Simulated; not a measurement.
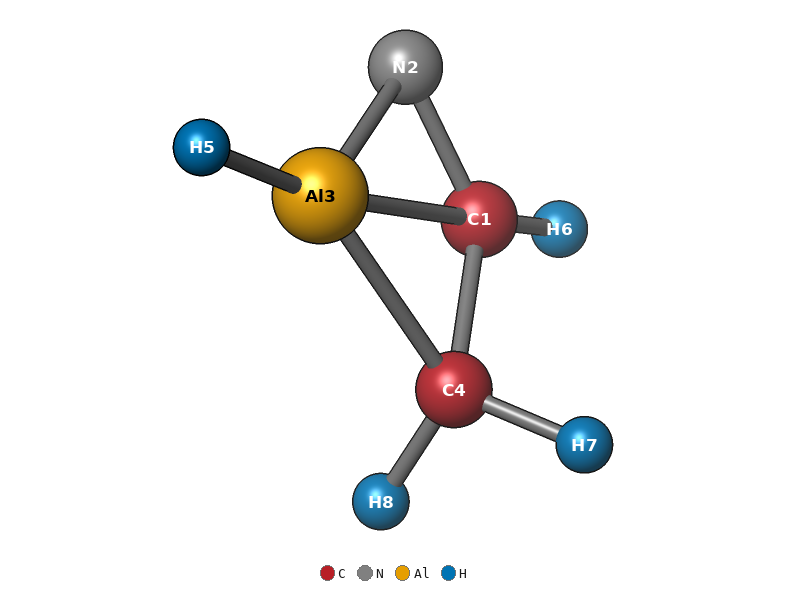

The atoms are numbered. The computed structure is the end point of a PBE0-D4/def2-TZVP optimisation. No frequency run is at hand to confirm it as a minimum.

Estimate the angles C1–N2–Al3, C1–Al3–N2, C1–Al3–C4, N2–C1–Al3, N2–C1–C4, N2–Al3–C4, N2–Al3–H5, Al3–C1–C4, Al3–C1–H6, Al3–C4–H7, C4–C1–H6, C4–Al3–H5.

```tsv
angle	degrees
C1–N2–Al3	86.4
C1–Al3–N2	35.9
C1–Al3–C4	42.9
N2–C1–Al3	57.7
N2–C1–C4	118.4
N2–Al3–C4	78.7
N2–Al3–H5	135.7
Al3–C1–C4	60.7
Al3–C1–H6	179.1
Al3–C4–H7	121.4
C4–C1–H6	120.2
C4–Al3–H5	145.6
```

Time and hardware: the PBE0-D4/def2-TZVP run behind this (8 atoms in its input) took 33 s (wall time) on 2 threads of Arm Neoverse V1. The host was shared with other jobs. The program was a development build.
